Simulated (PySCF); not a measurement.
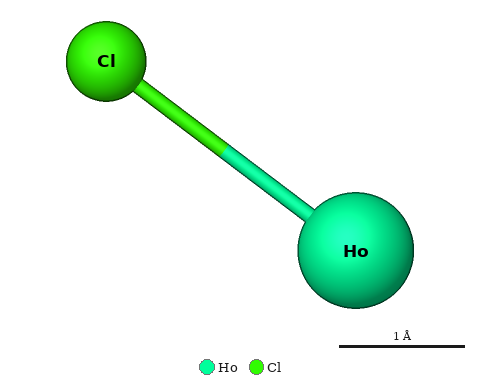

A diatomic species, drawn at its LC-wPBE/x2c-TZVPall (UKS) bond length. The species is neutral and a spin triplet. Singly occupied orbitals: π↑ σ↓ δ↑ φ↑. Program: PySCF 2.14.0; spin-free X2C-1e, Gaussian nucleus.

Give the equilibrium distance, the harmonic wavenumber and the dissociation energy to ground-configuration atoms with BP86/x2c-TZVPall (UKS); LC-wPBE/x2c-TZVPall (UKS); M06/x2c-TZVPall (UKS); PBE/x2c-TZVPall (UKS); r2SCAN/x2c-TZVPall (UKS).

The species is HoCl.

| level | r_e (Å) | ω_e (cm⁻¹) | D_e (eV) |
| --- | --- | --- | --- |
| BP86/x2c-TZVPall (UKS) | 2.488 | 290 | 4.24 |
| LC-wPBE/x2c-TZVPall (UKS) | 2.509 | 294 | 4.41 |
| M06/x2c-TZVPall (UKS) | 2.519 | 292 | 3.89 |
| PBE/x2c-TZVPall (UKS) | 2.485 | 290 | 4.29 |
| r2SCAN/x2c-TZVPall (UKS) | 2.486 | 297 | 4.75 |

The determinant isn't a pure spin state (⟨S²⟩ up to 3.01).
